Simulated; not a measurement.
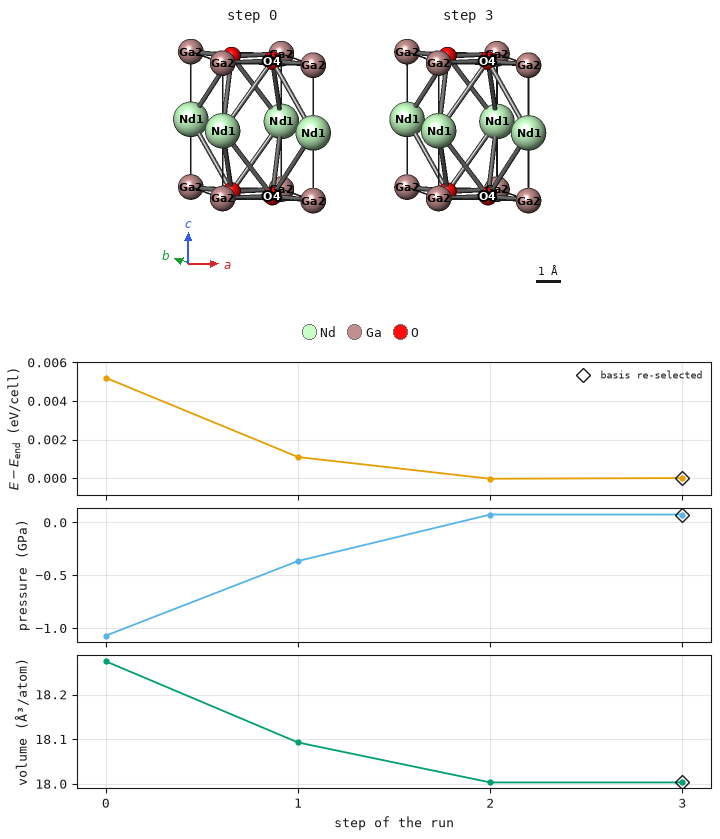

First and last geometry of a relaxation of a crystal of NdGaO$_{2}$ (a generated structure, set up in P6/mmm) (coarse preliminary run), with the history of the run. A ball-and-stick model of the cell of the calculation, seen slightly off an axis.

Computed with an electronic-structure code, DFT PBE, scalar-relativistic, plane waves, PAW; 4f electrons in the core of a trivalent norm-conserving potential.

Input file:
```yaml
crystal:
  lattice:
    - [3.84374781, 0.0, 0.0]
    - [-1.9218739, 3.32878325, 0.0]
    - [0.0, 0.0, 5.71295378]
  atoms:
    - { symbol: Nd, position: [0.0, 0.0, 0.5] }
    - { symbol: Ga, position: [0.0, 0.0, 0.0] }
    - { symbol: O, position: [0.33333333, 0.66666667, 0.0] }
    - { symbol: O, position: [0.66666667, 0.33333333, 0.0] }
basis:
  ecutwfc: 660
kpoints:
  mp_grid: { grid: [6, 6, 4] }
hamiltonian:
  xc: pbe
  pseudopotentials:
    kind: paw
    paw: { Nd: "pseudopotentials/pbe/nc/lanthanide_3plus/Nd.nc.paw" }
scf:
  occupations: { method: gaussian, width: 0.1 }
  lower_state_search: "off"
output:
  forces: true
  stress: true
  eigenvalues: true
relax:
  adjacent_minimum: "off"
  f_tol: 0.04
  max_steps: 70
  cell: { stress_tol: 0.4 }
```

Launched with:
```bash
dft run input.yaml --threads 1 --pin off --max-ram 2560MiB --backend cpu --events-out ev --progress --plain --runs-dir out
```

Did the run converge, and what did it change?

Answer. It converged. No atom moves by more than 0.005 Å relative to the cell. The volume changes by −1.5 %, with a = b 3.844 → 3.815 Å (−0.7 %), c unchanged at 5.713 Å. Among the contacts that change: Ga2–O3 2.219 → 2.203 Å, Nd1–O3 3.617 → 3.607 Å. The space group stays P6/mmm (No. 191). After 2 accepted moves (3 points after the start) the energy has fallen by 5.2 meV per cell of the calculation. All forces vanish by symmetry, so only the cell relaxes. Pressure: −1.07 GPa at the start and 0.07 GPa at the end. At 1 point the geometry stayed and the basis and grid were re-selected for the new cell (energy shift of less than 0.05 meV per cell of the calculation at most each time).

The PBE cell relaxation behind this (4 atoms in its input) took 18 s of wall time on one thread of Arm Neoverse V1, with a peak memory of 0.38 GiB. The host was shared with other jobs. The program was a development build.
